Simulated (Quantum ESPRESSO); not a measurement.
# MoSi2N4, 1 layer, stepped through the share of short-range exact exchange, part 2 of 3

Wanted: a table for MoSi2N4, 1 layer against the share of short-range exact exchange, and what can be fitted to it.

Quantum ESPRESSO 7.5; plane-wave DFT, PBE, SG15 norm-conserving pseudopotentials.

So far. Step 2 (Variable-cell relaxation of the reference):  The last row is no step: it is a fresh SCF in the final cell with a new plane-wave basis, +1 meV from the row before.

## Step 3: SCF with pw.x, 0

The self-consistent run of this member.

Level of this step: plane-wave DFT, PBE, SG15 norm-conserving pseudopotentials (Quantum ESPRESSO 7.5).

The input, m0.scf.in:

```
&control
  prefix = 'm0.scf'
  outdir = './out'
  pseudo_dir = './pseudo'
  calculation = 'scf'
  tprnfor = .true.
/
&system
  ibrav = 0
  nat = 7
  ntyp = 3
  ecutwfc = 60
  ecutrho = 240
  occupations = 'fixed'
  nbnd = 24
/
&electrons
  conv_thr = 1e-08
  mixing_beta = 0.6
  electron_maxstep = 120
/
ATOMIC_SPECIES
  N   14.0070  N_ONCV_PBE-1.2.upf
  Si  28.0850  Si_ONCV_PBE-1.2.upf
  Mo  95.9500  Mo_ONCV_PBE-1.2.upf
CELL_PARAMETERS angstrom
  2.90109466400000 0.00000000000000 0.00000000000000
  -1.45054733200000 2.51242167800000 0.00000000000000
  0.00000000000000 0.00000000000000 21.86179061700000
ATOMIC_POSITIONS crystal
  N   0.000000000000 0.000000000000 0.338240171700
  Si  0.333333333300 0.666666666700 0.362098330200
  N   0.333333333300 0.666666666700 0.442564932500
  Mo  0.000000000000 0.000000000000 0.500000000000
  N   0.333333333300 0.666666666700 0.557435067500
  Si  0.333333333300 0.666666666700 0.637901669800
  N   0.000000000000 0.000000000000 0.661759828300
K_POINTS automatic
  9 9 1 0 0 0
```

On the command line:

```bash
$ OMP_NUM_THREADS=1 mpirun -n 4 pw.x -nk 4 -in m0.scf.in > m0.scf.out
```

The program printed:

```text
[banner, memory and clock lines left out]
Program PWSCF v.7.5 starts
[citation notice left out]

[...]
Message from routine setup:
[...]
bravais-lattice index     =            0
     lattice parameter (alat)  =       5.4823  a.u.
     unit-cell volume          =    1075.3176 (a.u.)^3
     number of atoms/cell      =            7
     number of atomic types    =            3
     number of electrons       =        42.00
     number of Kohn-Sham states=           24
     kinetic-energy cutoff     =      60.0000  Ry
     charge density cutoff     =     240.0000  Ry
     scf convergence threshold =      1.0E-08
     mixing beta               =       0.6000
     number of iterations used =            8  plain     mixing
     Exchange-correlation= PBE
                           (   1   4   3   4   0   0   0)

[...]
PseudoPot. # 1 for N  read from file:
     ./pseudo/N_ONCV_PBE-1.2.upf
     Pseudo is Norm-conserving, Zval =  5.0
     Generated using ONCVPSP code by D. R. Hamann
     Using radial grid of  602 points,  4 beta functions with:
                l(1) =   0
                l(2) =   0
                l(3) =   1
                l(4) =   1

     PseudoPot. # 2 for Si read from file:
     ./pseudo/Si_ONCV_PBE-1.2.upf
     Pseudo is Norm-conserving, Zval =  4.0
     Generated using ONCVPSP code by D. R. Hamann
     Using radial grid of  602 points,  4 beta functions with:
                l(1) =   0
                l(2) =   0
                l(3) =   1
                l(4) =   1

     PseudoPot. # 3 for Mo read from file:
     ./pseudo/Mo_ONCV_PBE-1.2.upf
     Pseudo is Norm-conserving, Zval = 14.0
     Generated using ONCVPSP code by D. R. Hamann
     Using radial grid of  602 points,  6 beta functions with:
                l(1) =   0
                l(2) =   0
                l(3) =   1
                l(4) =   1
                l(5) =   2
                l(6) =   2

     atomic species   valence    mass     pseudopotential
     N                 5.00    14.00700     N ( 1.00)
     Si                4.00    28.08500     Si( 1.00)
     Mo               14.00    95.95000     Mo( 1.00)

     12 Sym. Ops. (no inversion) found

[...]
number of k points=    12
[...]
Dense  grid:    67673 G-vectors     FFT dimensions: (  27,  27, 216)

     Initial potential from superposition of free atoms

     starting charge      41.8065, renormalised to      42.0000

     negative rho (up, down):  1.683E-04 0.000E+00
     Starting wfcs are random

     per-process dynamical memory:    52.6 Mb

     Self-consistent Calculation

     iteration #  1     ecut=    60.00 Ry     beta= 0.60
     Davidson diagonalization with overlap
     ethr =  1.00E-02,  avg # of iterations = 14.0

     total energy              =    -232.39517805 Ry
     estimated scf accuracy    <       1.58251346 Ry

     iteration #  2     ecut=    60.00 Ry     beta= 0.60
[...]
total energy              =    -232.22653273 Ry
     estimated scf accuracy    <       3.01890671 Ry

     iteration #  3     ecut=    60.00 Ry     beta= 0.60
[...]
total energy              =    -232.85624851 Ry
     estimated scf accuracy    <       0.93052024 Ry

     iteration #  4     ecut=    60.00 Ry     beta= 0.60
[...]
total energy              =    -232.97354124 Ry
     estimated scf accuracy    <       0.06087899 Ry

     iteration #  5     ecut=    60.00 Ry     beta= 0.60
[...]
total energy              =    -232.98614545 Ry
     estimated scf accuracy    <       0.00516863 Ry

     iteration #  6     ecut=    60.00 Ry     beta= 0.60
[...]
total energy              =    -232.98726045 Ry
     estimated scf accuracy    <       0.00158008 Ry

[...]
iteration #  9     ecut=    60.00 Ry     beta= 0.60
[...]
total energy              =    -232.98729918 Ry
     estimated scf accuracy    <       0.00000537 Ry

     iteration # 10     ecut=    60.00 Ry     beta= 0.60
[...]
total energy              =    -232.98729988 Ry
     estimated scf accuracy    <       0.00000015 Ry

     iteration # 11     ecut=    60.00 Ry     beta= 0.60
[...]
total energy              =    -232.98729996 Ry
     estimated scf accuracy    <       0.00000013 Ry

     iteration # 12     ecut=    60.00 Ry     beta= 0.60
[...]
End of self-consistent calculation

          k = 0.0000 0.0000 0.0000 (  8441 PWs)   bands (ev):

   -58.8446 -32.9639 -32.5730 -32.5730 -16.3052 -16.2180 -13.5379 -12.2160
    -6.0984  -3.5062  -1.5990  -1.5990  -1.5212  -1.4022  -1.4022  -1.2506
    -1.2506   0.0455   0.0455   0.1025   2.3380   5.2852   5.2852   5.5770

          k = 0.0000 0.1283 0.0000 (  8445 PWs)   bands (ev):

   -58.8306 -32.9413 -32.6861 -32.5973 -16.1026 -16.0233 -13.3675 -12.1966
    -5.9043  -3.5590  -2.3715  -2.2961  -1.7440  -1.6614  -1.6102  -1.2870
    -1.1389  -0.3016  -0.1991   0.3546   2.1729   5.0499   5.2383   5.4397

[...]
highest occupied, lowest unoccupied level (ev):     2.3380    4.3276

!    total energy              =    -232.98729998 Ry
     estimated scf accuracy    <          3.4E-10 Ry

     The total energy is the sum of the following terms:
     one-electron contribution =   -2427.50994436 Ry
     hartree contribution      =    1222.95934473 Ry
     xc contribution           =     -41.39190943 Ry
     ewald contribution        =    1012.95520907 Ry

     convergence has been achieved in  12 iterations

     Forces acting on atoms (cartesian axes, Ry/au):

     atom    1 type  1   force =     0.00000000    0.00000000    0.00028811
     atom    2 type  2   force =     0.00000000    0.00000000   -0.00108674
     atom    3 type  1   force =     0.00000000    0.00000000    0.00074810
     atom    4 type  3   force =    -0.00000000   -0.00000000    0.00000000
     atom    5 type  1   force =     0.00000000    0.00000000   -0.00074810
     atom    6 type  2   force =     0.00000000    0.00000000    0.00108674
     atom    7 type  1   force =     0.00000000    0.00000000   -0.00028811

     Total force =     0.001910     Total SCF correction =     0.000048

[...]
```

It took 15 s on 4 MPI ranks of Arm Neoverse V2, shared host; peak memory 0.42 GiB.

This step gave:

```
free energy                          : -3169.9537 eV
valence top, on the run's zero       : 2.338 eV
conduction bottom, on the run's zero : 4.328 eV
gap by band count                    : 1.990 eV
```

## Step 4: Electrostatic potential, 0

plot_num = 11 writes the bare and Hartree potential, from which vacuum levels or, in a crystal, the mean potential are read.

The input, m0.pot.in:

```
&inputpp
  prefix = 'm0.scf'
  outdir = './out'
  filplot = 'm0.pot.dat'
  plot_num = 11
/
```

On the command line:

```bash
$ OMP_NUM_THREADS=1 mpirun -n 4 pp.x -in m0.pot.in > m0.pot.out
```

The program printed:

```text
[banner, memory and clock lines left out]
Program POST-PROC v.7.5 starts

          URL

     ./out/m0.scf.save/

     IMPORTANT: XC functional enforced from input :
     Exchange-correlation= PBE
                           (   1   4   3   4   0   0   0)
     Any further DFT definition will be discarded
     Please, verify this is what you really want

     Calling punch_plot, plot_num =  11
     Writing data to file  m0.pot.dat
     Message from routine chdens:
     namelist plot not found or invalid, exiting
```

Wall time 0.67 s (4 MPI ranks); peak memory 0.09 GiB; 2.3 s of CPU time.

Read from the output:

| Property | Result |
| --- | --- |
| potential in the middle of the vacuum, over the valence top | 5.530 eV |

Electrostatic potential energy of an electron; zero at the highest filled level of the SCF mesh. Table of potential energy, planar mean by z:

```
z (Å)  potential energy, planar mean (eV)
    0                                5.53
    2                                5.53
    4                                5.53
    6                                5.15
    8                               -27.7
   10                               -7.69
   12                               -8.63
   14                               -29.6
   16                                5.29
   18                                5.53
   20                                5.53
```

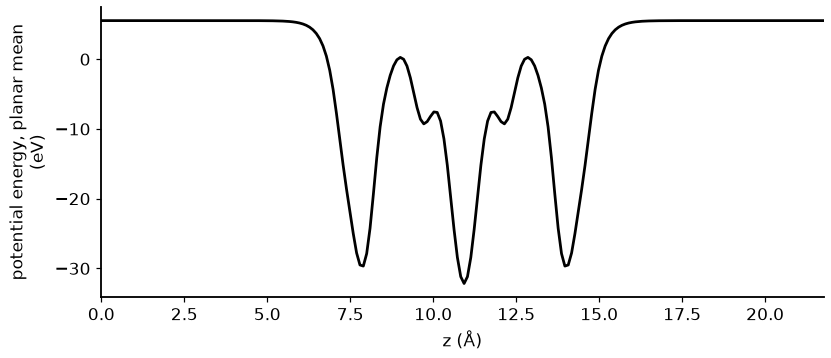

Potential energy, planar mean against z.

## Step 5: Ground state, 0.1

Level of this step: plane-wave DFT, screened hybrid with 0.1 exact exchange, SG15 norm-conserving pseudopotentials (Quantum ESPRESSO 7.5). input_dft overrides the functional of the files.

m1.scf.in is the input of step 3 with these lines changed:

```diff
@@ -1,3 +1,3 @@
 &control
-  prefix = 'm0.scf'
+  prefix = 'm1.scf'
   outdir = './out'
@@ -15,2 +15,8 @@
   nbnd = 24
+  input_dft = 'hse'
+  exx_fraction = 0.1
+  nqx1 = 3
+  nqx2 = 3
+  nqx3 = 1
+  ecutfock = 60
 /
```

On the command line:

```bash
$ OMP_NUM_THREADS=1 mpirun -n 4 pw.x -nk 4 -in m1.scf.in > m1.scf.out
```

The program printed:

```text
[banner, memory and clock lines left out]
Program PWSCF v.7.5 starts
[...]
Message from routine setup:
[...]
number of electrons       =        42.00
     number of Kohn-Sham states=           24
     kinetic-energy cutoff     =      60.0000  Ry
     charge density cutoff     =     240.0000  Ry
[...]
number of k points=    12
[...]
Dense  grid:    67673 G-vectors     FFT dimensions: (  27,  27, 216)
[...]
negative rho (up, down):  1.683E-04 0.000E+00
     Starting wfcs are random
[...]
estimated scf accuracy    <       1.58251346 Ry
[...]
estimated scf accuracy    <       3.01890671 Ry
[...]
estimated scf accuracy    <       0.93052024 Ry
[...]
estimated scf accuracy    <       0.06087899 Ry
[...]
estimated scf accuracy    <       0.00516863 Ry
[...]
estimated scf accuracy    <       0.00158008 Ry
[...]
estimated scf accuracy    <       0.00047129 Ry
[...]
estimated scf accuracy    <       0.00001750 Ry
[...]
estimated scf accuracy    <       0.00000537 Ry
[...]
estimated scf accuracy    <       0.00000015 Ry
[...]
estimated scf accuracy    <       0.00000013 Ry
[...]
highest occupied, lowest unoccupied level (ev):     2.3380    4.3276
!    total energy              =    -232.98729998 Ry
     estimated scf accuracy    <          3.4E-10 Ry
     convergence has been achieved in  12 iterations
[...]
estimated scf accuracy    <       0.00187228 Ry
[...]
estimated scf accuracy    <       0.00599915 Ry
[...]
estimated scf accuracy    <       0.00002610 Ry
[...]
estimated scf accuracy    <       0.00001246 Ry
[...]
estimated scf accuracy    <       0.00000216 Ry
[...]
estimated scf accuracy    <       0.00000007 Ry
[...]
estimated scf accuracy    <       0.00000003 Ry
[...]
highest occupied, lowest unoccupied level (ev):     2.1301    4.3606
!    total energy              =    -232.95003609 Ry
     estimated scf accuracy    <          1.3E-09 Ry
     convergence has been achieved in   8 iterations
[...]
estimated scf accuracy    <       0.00000644 Ry
[...]
estimated scf accuracy    <       0.00001560 Ry
[...]
estimated scf accuracy    <       0.00000034 Ry
[...]
estimated scf accuracy    <       0.00000008 Ry
[...]
estimated scf accuracy    <       0.00000001 Ry
[...]
highest occupied, lowest unoccupied level (ev):     2.1282    4.3601
!    total energy              =    -232.95013412 Ry
     estimated scf accuracy    <          3.6E-10 Ry
     convergence has been achieved in   6 iterations
[...]
estimated scf accuracy    <       0.00000004 Ry
[...]
estimated scf accuracy    <       0.00000008 Ry
[...]
highest occupied, lowest unoccupied level (ev):     2.1281    4.3602
!    total energy              =    -232.95013492 Ry
     estimated scf accuracy    <          3.6E-09 Ry
     convergence has been achieved in   3 iterations
[...]
estimated scf accuracy    <       0.00000003 Ry
[...]
estimated scf accuracy    <       0.00000010 Ry
[...]
highest occupied, lowest unoccupied level (ev):     2.1279    4.3598
!    total energy              =    -232.95013494 Ry
     estimated scf accuracy    <          9.1E-10 Ry
     convergence has been achieved in   3 iterations
[...]
!!   total energy              =    -232.95013494 Ry
[...]
Total force =     0.011838     Total SCF correction =     0.000051
[...]
```

Run time: 79 s. Hardware: 4 MPI ranks; peak memory 3.3 GiB; 5.3 min of CPU time.

This step gave:

| Property | Result |
| --- | --- |
| free energy | -3169.4480 eV |
| valence top, on the run's zero | 2.128 eV |
| conduction bottom, on the run's zero | 4.360 eV |
| gap by band count | 2.232 eV |

[end of part 2 of 3]

[Logs are printed without paths, hosts, clocks, repeated set-up lines and the standing remarks that a program may print on its own settings, such as how far it seeks lower states.]

[Hosts, paths, dates, database ids (printed as entryN), source tags and the programs' standing remarks are cut or masked in the printed files.]

[Maps of the electrostatic potential energy from the unnamed code leave out the sawtooth potential of an applied field or a dipole correction, so their vacuum need not be flat; planar profiles and work functions include it.]
